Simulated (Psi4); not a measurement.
# CH5FOSn (SMILES FC[O][SnH3]), step by step

Wanted: a structure relaxation (singlet CH5FOSn, PBE/def2-SVPD), then a single-point energy (doublet CH5FOSn+, UPBE/def2-SVPD), then a structure relaxation (doublet CH5FOSn+, UPBE/def2-SVPD), then the energy (doublet CH5FOSn−, UPBE/def2-SVPD), then a structure relaxation (doublet CH5FOSn−, UPBE/def2-SVPD) of CH5FOSn. 

The results are computed with Psi4 1.11.

## (1) The system as given

CH5FOSn: 9 atoms, total charge 0, spin state singlet. SMILES: `FC[O][SnH3]`. Geometry: relaxed at PBE0-D4/def2-TZVP (4 decimals). This is one conformer, not always the lowest. The run starts from this shape.

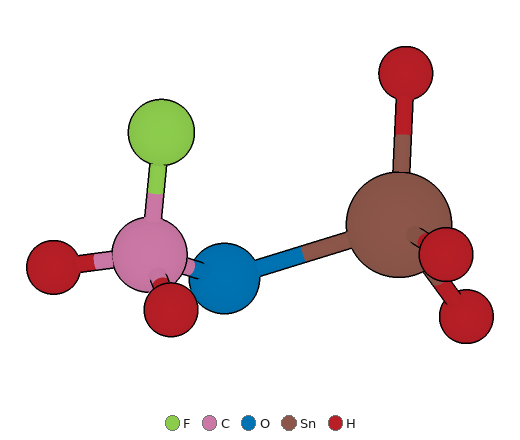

The structure, seen from a chosen angle (fluorine green, carbon pink, oxygen blue, tin brown, hydrogen red).

## (2) A structure relaxation at PBE/def2-SVPD (density fitting, core potential) (run 1)

Contents of ch5fosn.sdf:

```

     RDKit          3D

  9  8  0  0  0  0  0  0  0  0999 V2000
   -0.5968    1.7542    0.0315 F   0  0  0  0  0  0  0  0  0  0  0  0
   -1.2915    0.5661    0.2778 C   0  0  0  0  0  0  0  0  0  0  0  0
   -0.7360   -0.4634   -0.4050 O   0  0  0  0  0  0  0  0  0  0  0  0
    1.2393   -0.7015   -0.3197 Sn  0  0  0  0  0  4  0  0  0  0  0  0
   -1.2588    0.4340    1.3693 H   0  0  0  0  0  0  0  0  0  0  0  0
   -2.3191    0.7246   -0.0661 H   0  0  0  0  0  0  0  0  0  0  0  0
    1.6901   -0.3903    1.2948 H   0  0  0  0  0  0  0  0  0  0  0  0
    1.4078   -2.3331   -0.7653 H   0  0  0  0  0  0  0  0  0  0  0  0
    1.9535    0.3631   -1.4344 H   0  0  0  0  0  0  0  0  0  0  0  0
  2  1  1  0
  3  2  1  0
  4  3  1  0
  5  2  1  0
  6  2  1  0
  7  4  1  0
  8  4  1  0
  9  4  1  0
M  END
$$$$
```

Contents of run.py:

```python
import psi4
from rdkit import Chem

psi4.set_memory(1600000000)
psi4.set_num_threads(1)
psi4.set_output_file('run.log', False)

rd = Chem.SDMolSupplier('ch5fosn.sdf', removeHs=False, sanitize=False)[0]
xyz = rd.GetConformer().GetPositions()
atoms = '\n'.join(f'{a.GetSymbol()} {x:.4f} {y:.4f} {z:.4f}' for a, (x, y, z) in zip(rd.GetAtoms(), xyz))
mol = psi4.geometry('0 1\n' + atoms + '\nsymmetry c1')

psi4.set_options({
    'basis': 'def2-SVPD',
})

e_tot, wfn = psi4.optimize('pbe', return_wfn=True)
print(f'total energy {e_tot:.8f} hartree = {e_tot * 27.211386:.5f} eV')
print(mol.to_string(dtype='xyz', units='Angstrom'))
for k, v in sorted(psi4.core.scalar_variables().items()):
    print(f'{k:45s} {v:18.10f}')
```

On the command line:

```sh
$ python run.py
```

run.log:

```text
-----------------------------------------

    			 OPTKING 3.0: for geometry optimizations

    			        with contributions from

    			-----------------------------------------

		 -- Optimization Parameters --
	GEOM_MAXITER                   =              50
	ALG_GEOM_MAXITER               =              50
	PRINT                          =               1
	OPT_TYPE                       =             MIN
	STEP_TYPE                      =             RFO
	PROGRAM                        =            PSI4
	STEEPEST_DESCENT_TYPE          =         OVERLAP
	CONJUGATE_GRADIENT_TYPE        =        FLETCHER
	OPT_COORDINATES                =        INTERNAL
	RFO_FOLLOW_ROOT                =           False
	RFO_ROOT                       =               0
	ACCEPT_SYMMETRY_BREAKING       =           False
	DYNAMIC_LVL                    =               0
	DYNAMIC_LVL_MAX                =               0
	IRC_STEP_SIZE                  =             0.2
	IRC_DIRECTION                  =         FORWARD
	IRC_POINTS                     =              20
	IRC_MODE                       =          NORMAL
	IRC_CONVERGENCE                =            -0.7
	INTRAFRAG_STEP_LIMIT           =             0.5
	INTRAFRAG_STEP_LIMIT_MIN       =           0.001
	INTRAFRAG_STEP_LIMIT_MAX       =             1.0
	INTERFRAG_STEP_LIMIT           =             0.5
	INTERFRAG_STEP_LIMIT_MIN       =           0.001
	INTERFRAG_STEP_LIMIT_MAX       =             1.0
	ENSURE_BT_CONVERGENCE          =           False
	SIMPLE_STEP_SCALING            =           False
	CONSECUTIVE_BACKSTEPS          =               0
	RFO_NORMALIZATION_MAX          =             100
	RSRFO_ALPHA_MAX                =     100000000.0
	PRINT_TRAJECTORY_XYZ_FILE      =           False
	WRITE_TRAJECTORY               =           False
	FROZEN_DISTANCE                =
	FROZEN_BEND                    =
gradient() will perform analytic gradient computation.

   => Loading Basis Set <=

    Name: DEF2-SVPD
    Role: ORBITAL
    Keyword: BASIS

    !!!  WARNING: ECP capability is in beta. Please check occupations closely.  !!!

         ---------------------------------------------------------
                                   SCF
                              RKS Reference
                        1 Threads,   1525 MiB Core
         ---------------------------------------------------------

  ==> Geometry <==

    Molecular point group: c1
    Full point group: C1

    Geometry (in Angstrom), charge = 0, multiplicity = 1:

       Center              X                  Y                   Z               Mass
    ------------   -----------------  -----------------  -----------------  -----------------
         F           -1.245135446146     2.060213616522     0.266922058030    18.998403162730
         C           -1.939835446146     0.872113616522     0.513222058030    12.000000000000
         O           -1.384335446146    -0.157386383478    -0.169577941970    15.994914619570
[... 5 lines of this table left out ...]
         H            1.305164553854     0.669113616522    -1.198977941970     1.007825032230

  Running in c1 symmetry.

  Rotational constants: A =      0.37165  B =      0.06657  C =      0.05958 [cm^-1]
  Rotational constants: A =  11141.87528  B =   1995.83000  C =   1786.29513 [MHz]
  Nuclear repulsion =  215.208411609404635

  Charge       = 0
  Multiplicity = 1
  Electrons    = 50
  Nalpha       = 25
  Nbeta        = 25

  ==> Algorithm <==

  SCF Algorithm Type is DF.
  DIIS enabled.
  MOM disabled.
  Fractional occupation disabled.
  Guess Type is SAD.
  Energy threshold   = 1.00e-08
  Density threshold  = 1.00e-08
  Integral threshold = 1.00e-12

  ==> Primary Basis <==

  Basis Set: DEF2-SVPD
    Blend: DEF2-SVPD
    Number of shells: 58
    Number of basis functions: 138
    Number of Cartesian functions: 147
    Spherical Harmonics?: true
    Max angular momentum: 2

  Core potential: DEF2-SVPD
    Number of shells: 4
    Number of ECP primitives: 18
    Number of ECP core electrons: 28
    Max angular momentum: 3

  ==> DFT Potential <==

   => LibXC <=

    Version 7.1.2

   => Composite Functional: PBE <=

    PBE GGA Exchange-Correlation Functional

    Deriv               =              1
    GGA                 =           TRUE
    Meta                =          FALSE

    Exchange Hybrid     =          FALSE
    MP2 Hybrid          =          FALSE

   => Exchange Functionals <=

    1.0000     XC_GGA_X_PBE

   => Correlation Functionals <=

    1.0000     XC_GGA_C_PBE

   => LibXC Density Thresholds  <==

    XC_GGA_C_PBE:  1.00E-12
    XC_GGA_X_PBE:  1.00E-15

   => Molecular Quadrature <=

    Radial Scheme          =       TREUTLER
    Pruning Scheme         =           NONE
    Nuclear Scheme         =       TREUTLER

    Blocking Scheme        =         OCTREE
    BS radius alpha        =              1
    Pruning alpha          =              1
    Radial Points          =             75
    Spherical Points       =            302
    Total Points           =         195437
    Total Blocks           =           1512
    Max Points             =            256
    Max Functions          =            137
    Weights Tolerance      =       1.00E-15

   => Loading Basis Set <=

    Name: (DEF2-SVPD AUX)
    Role: JKFIT
    Keyword: DF_BASIS_SCF

  ==> Integral Setup <==

  DFHelper Memory: AOs need 0.083 GiB; user supplied 0.456 GiB.
 [ 0.00228674  0.00497157 -0.00082441]
 [ 0.01637051  0.00641912  0.00670452]
 [-0.01741512  0.00300629 -0.00054655]
[... 112 lines of this table left out ...]
	   0.000000   0.000000   0.000000   0.000000   0.000000   0.010965

[... 8 lines left out ...]
INFO     [psi4.optking.displace:415] 	Successfully converged to displaced geometry.
[... 44 lines left out ...]
	               R(1,2)       1.39816        0.13240        0.01830       1.41642026-12-09:00:39:43,19 INFO     [psi4.optking.convcheck:76] Performing convergence check.
[... 1 line left out ...]
	                                 ==> Convergence Check <==
[... 1 line left out ...]
	Measures of convergence in internal coordinates in au.
[... 4 lines left out ...]
	   Step    Total Energy     Delta E     Max Force     RMS Force      Max Disp      RMS Disp   ~
[... 1 line left out ...]
	  Convergence Criteria     1.00e-06 *    3.00e-04 *             o    1.20e-03 *             o~
[... 4 lines left out ...]
INFO     [psi4.optking.stepAlgorithms:296] 	Convergence check returned False
[... 15 lines left out ...]
	Current energy:      -430.0710078981
[... 31 lines left out ...]
	                                 ==> Convergence Check <==
[... 1 line left out ...]
	Measures of convergence in internal coordinates in au.
[... 4 lines left out ...]
	   Step    Total Energy     Delta E     Max Force     RMS Force      Max Disp      RMS Disp
[... 1 line left out ...]
	  Convergence Criteria     1.00e-06 *    3.00e-04 *             o    1.20e-03 *             o
[... 17 lines left out ...]
	Current energy:      -430.0711962873
[... 31 lines left out ...]
	                                 ==> Convergence Check <==
[... 1 line left out ...]
	Measures of convergence in internal coordinates in au.
[... 4 lines left out ...]
	   Step    Total Energy     Delta E     Max Force     RMS Force      Max Disp      RMS Disp
[... 1 line left out ...]
	  Convergence Criteria     1.00e-06 *    3.00e-04 *             o    1.20e-03 *             o
[... 17 lines left out ...]
	Current energy:      -430.0712437065
[... 31 lines left out ...]
	                                 ==> Convergence Check <==
[... 1 line left out ...]
	Measures of convergence in internal coordinates in au.
[... 4 lines left out ...]
	   Step    Total Energy     Delta E     Max Force     RMS Force      Max Disp      RMS Disp
[... 1 line left out ...]
	  Convergence Criteria     1.00e-06 *    3.00e-04 *             o    1.20e-03 *             o
[... 17 lines left out ...]
	Current energy:      -430.0712537705
[... 31 lines left out ...]
	                                 ==> Convergence Check <==
[... 1 line left out ...]
	Measures of convergence in internal coordinates in au.
[... 4 lines left out ...]
	   Step    Total Energy     Delta E     Max Force     RMS Force      Max Disp      RMS Disp
[... 1 line left out ...]
	  Convergence Criteria     1.00e-06 *    3.00e-04 *             o    1.20e-03 *             o
[... 17 lines left out ...]
	Current energy:      -430.0712557792
[... 31 lines left out ...]
	                                 ==> Convergence Check <==
[... 1 line left out ...]
	Measures of convergence in internal coordinates in au.
[... 4 lines left out ...]
	   Step    Total Energy     Delta E     Max Force     RMS Force      Max Disp      RMS Disp
[... 1 line left out ...]
	  Convergence Criteria     1.00e-06 *    3.00e-04 *             o    1.20e-03 *             o
[... 4 lines left out ...]
 [-0.00001755 -0.00018900 -0.00007028]
 [-0.00005721  0.00001914  0.00007827]
 [ 0.00002031  0.00001032 -0.00008141]
[... 222 lines of this table left out ...]
	  -0.010848   0.000938   0.000422   0.001383  -0.011339   0.031924

	         Geometry (au)                                       Gradient (au)
  -2.4917729892   4.0056438550   0.4266098225		   0.0000501220   0.0000801181  -0.0000340079
  -3.7238575405   1.6661710583   0.9825969978		  -0.0000175482  -0.0001890047  -0.0000702809
  -2.6900819702  -0.2664715919  -0.3637464987		  -0.0000572076   0.0000191414   0.0000782721
[... 5 lines of this table left out ...]
   2.5494644781   1.2889387320  -2.2322990641		   0.0000309966   0.0000127721   0.0000153773

	Current energy:      -430.0712565492
	Energy change for the previous step:
		Actual       :        -0.0000007700
		Projected    :        -0.0000005264

	        --- Internal Coordinate Step in ANG or DEG, aJ/ANG or AJ/DEG ---
	-------------------------------------------------------------------------------
	           Coordinate      Previous         Force          Change          New
	           ----------      --------        ------          ------        ------
	               R(1,2)       1.42979       -0.00085       -0.00018       1.42961
	               R(2,3)       1.36117        0.00082        0.00007       1.36124
	               R(2,5)       1.11611        0.00017        0.00009       1.11620
[... 23 lines of this table left out ...]
	           D(4,3,2,6)     170.03069        0.00000        0.22592     170.25661
	-------------------------------------------------------------------------------

	                            ===> Fragment 1 <==

	 Z (Atomic Numbers)          Masses                          Geom
	       9.000000            18.998403         -2.49528763  4.00860233  0.43070594
	       6.000000            12.000000         -3.72366244  1.66661260  0.98266679
	       8.000000            15.994915         -2.68885019 -0.26189798 -0.36905434
[... 5 lines of this table left out ...]
	       1.000000             1.007825          2.55319812  1.28440376 -2.23503713

	 - Coordinate -           - BOHR/RAD -       - ANG/DEG -
	 R(1,2)           =         2.701570           1.429609
	 R(2,3)           =         2.572380           1.361245
	 R(2,5)           =         2.109313           1.116200
[... 23 lines of this table left out ...]
	 D(4,3,2,6)       =         2.971538         170.256613

	                                 ==> Convergence Check <==

	Measures of convergence in internal coordinates in au.

	Criteria marked as inactive (o), active & met (*), and active & unmet ( ).

	----------------------------------------------------------------------------------------------
	   Step    Total Energy     Delta E     Max Force     RMS Force      Max Disp      RMS Disp
	----------------------------------------------------------------------------------------------
	  Convergence Criteria     1.00e-06 *    3.00e-04 *             o    1.20e-03 *             o
	----------------------------------------------------------------------------------------------
	     7    -430.07125655   -7.70e-07 *    1.04e-04 *    3.49e-05 o    5.34e-03      2.14e-03 o  ~
	----------------------------------------------------------------------------------------------

	                      ===> Final Convergence Report <===

	----------------------------------------------------------------------------
	|   Required Criteria    |  One or More Criteria  |   Alternate Criteria   |
	----------------------------------------------------------------------------
	| [x]     max_force      | [x]       max_DE       |                        |
	|                        | [ ]      max_disp      |                        |
	----------------------------------------------------------------------------

	Fragment 1 (Ang)

	    F  -1.3204493497   2.1212609988   0.2279197692
	    C  -1.9704773038   0.8819334095   0.5200048704
	    O  -1.4228782418  -0.1385904424  -0.1952951486
[... 5 lines of this table left out ...]
	    H   1.3510942590   0.6796771990  -1.1827307130

	==> Optimization Summary <==

	Measures of convergence in internal coordinates in au. (Any backward steps not shown.)

	---------------------------------------------------------------------------------------------------------------  ~

	 Step         Total Energy             Delta E       MAX Force       RMS Force        MAX Disp        RMS Disp   ~

	---------------------------------------------------------------------------------------------------------------  ~

	     1    -430.068795889205   -430.068795889205      0.02188523      0.00677479      0.13722119      0.03446187  ~
	     2    -430.071007898136     -0.002212008931      0.00421243      0.00159989      0.02917604      0.01076411  ~
	     3    -430.071196287260     -0.000188389125      0.00240112      0.00066844      0.03095832      0.00919233  ~
	     4    -430.071243706496     -0.000047419236      0.00096191      0.00030178      0.01274928      0.00496102  ~
	     5    -430.071253770491     -0.000010063995      0.00026854      0.00009388      0.00779096      0.00297353  ~
	     6    -430.071255779209     -0.000002008718      0.00010744      0.00004176      0.00633022      0.00243980  ~
	     7    -430.071256549249     -0.000000770039      0.00010352      0.00003490      0.00534286      0.00214333  ~
	----------------------------------------------------------------------------------------------------------------

1.11611        0.00017        0.00009       1.11620
	               R(2,6)       1.11074        0.00018        0.00009       1.11083
	               R(3,4)       2.05518       -0.00014       -0.00012       2.05506
[... 21 lines of this table left out ...]
	           D(4,3,2,6)     170.03069        0.00000        0.22592     170.25661
	-------------------------------------------------------------------------------

	                                 ==> Convergence Check <==

	Measures of convergence in internal coordinates in au.

	Criteria marked as inactive (o), active & met (*), and active & unmet ( ).

	----------------------------------------------------------------------------------------------
	   Step    Total Energy     Delta E     Max Force     RMS Force      Max Disp      RMS Disp
	----------------------------------------------------------------------------------------------
	  Convergence Criteria     1.00e-06 *    3.00e-04 *             o    1.20e-03 *             o
	----------------------------------------------------------------------------------------------
	     7    -430.07125655   -7.70e-07 *    1.04e-04 *    3.49e-05 o    5.34e-03      2.14e-03 o  ~
	----------------------------------------------------------------------------------------------

Next Geometry in Ang
	Fragment 1 (Ang)

	    F  -1.3204493497   2.1212609988   0.2279197692
	    C  -1.9704773038   0.8819334095   0.5200048704
	    O  -1.4228782418  -0.1385904424  -0.1952951486
[... 5 lines of this table left out ...]
	    H   1.3510942590   0.6796771990  -1.1827307130

    Final optimized geometry and variables:
    Molecular point group: c1
    Full point group: C1

    Geometry (in Angstrom), charge = 0, multiplicity = 1:

    F           -1.318589480067     2.119695442103     0.225752195897
    C           -1.970580546237     0.881699753113     0.519967938531
    O           -1.423530073471    -0.141010693745    -0.192486357551
[... 5 lines of this table left out ...]
    H            1.349118501229     0.682077002941    -1.181281792114
```

Standard output:

```text
Optimizer: Optimization complete!
total energy -430.07125655 hartree = -11702.83497 eV
9
0 1 CFH5OSn
F                    -1.318589480067     2.119695442103     0.225752195897
C                    -1.970580546237     0.881699753113     0.519967938531
O                    -1.423530073471    -0.141010693745    -0.192486357551
Sn                    0.610940119968    -0.407865840643    -0.076346837025
H                    -1.870910771002     0.773955144230     1.626386286560
H                    -3.032496280889     1.015027667605     0.222815584211
H                     1.026080672142    -0.111194881756     1.571689474037
H                     0.756310669895    -2.054017557558    -0.548432858465
H                     1.349118501229     0.682077002941    -1.181281792114

CURRENT ENERGY                                   -430.0712565492
CURRENT REFERENCE ENERGY                         -430.0712565492
DD SOLVATION ENERGY                                 0.0000000000
DFT FUNCTIONAL TOTAL ENERGY                      -430.0712565492
DFT TOTAL ENERGY                                 -430.0712565492
DFT VV10 ENERGY                                     0.0000000000
DFT XC ENERGY                                     -44.0331477952
GRID ELECTRONS ALPHA                               24.9999921569
GRID ELECTRONS BETA                                24.9999921569
GRID ELECTRONS TOTAL                               49.9999843138
NUCLEAR REPULSION ENERGY                          210.6065522628
ONE-ELECTRON ENERGY                             -1092.5485571176
OPTIMIZATION ITERATIONS                             7.0000000000
PCM POLARIZATION ENERGY                             0.0000000000
PE ENERGY                                           0.0000000000
SCF ITERATION ENERGY                             -430.0712565492
SCF ITERATIONS                                      7.0000000000
SCF TOTAL ENERGY                                 -430.0712565492
TWO-ELECTRON ENERGY                               495.9038961007
XC GRID RADIAL POINTS                              75.0000000000
XC GRID SPHERICAL POINTS                          302.0000000000
XC GRID TOTAL POINTS                           195629.0000000000
```

Wall time 63 s (1 thread of Intel Xeon 6975P-C (Granite Rapids), shared host); peak memory 1.1 GiB.

Steps, from the record of the run:

```tsv
step	energy from the first frame kept (eV)	largest force (eV/Å)
0	0.0000	0.9677
1	-0.0602	0.3250
2	-0.0653	0.2118
3	-0.0666	0.0887
4	-0.0669	0.0219
5	-0.0669	0.0061
6	-0.0670	0.0104
```

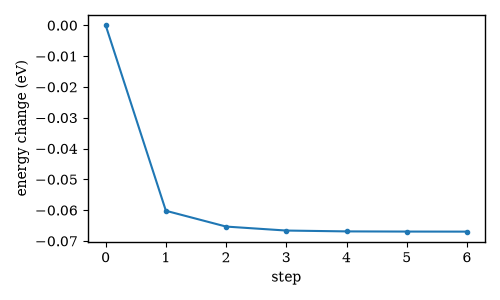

Energy along the run.

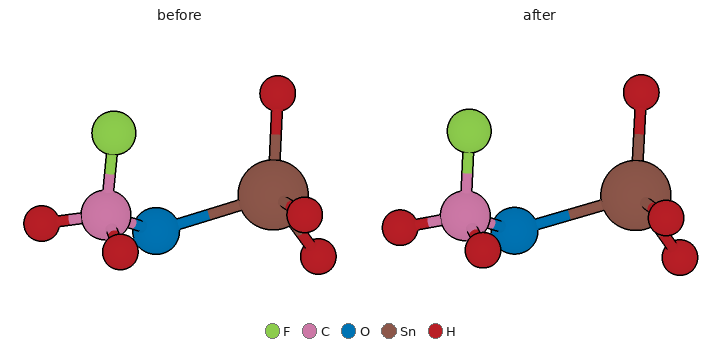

Before and after, at one scale.

After the run. Bond lengths: F1–C2 1.430 Å, C2–O3 1.361 Å, O3–Sn4 2.055 Å, C2–H5 1.116 Å, C2–H6 1.111 Å, Sn4–H7 1.725 Å, Sn4–H8 1.719 Å, Sn4–H9 1.719 Å. Some angles: F1–C2–O3 111.1°, C2–O3–Sn4 117.8°, F1–C2–H5 104.3°, F1–C2–H6 106.1°, O3–C2–H5 114.2°, O3–C2–H6 109.5°, O3–Sn4–H7 105.7°, O3–Sn4–H8 101.1°, O3–Sn4–H9 107.8°, H5–C2–H6 111.2°.

[end of part 1 of 3]
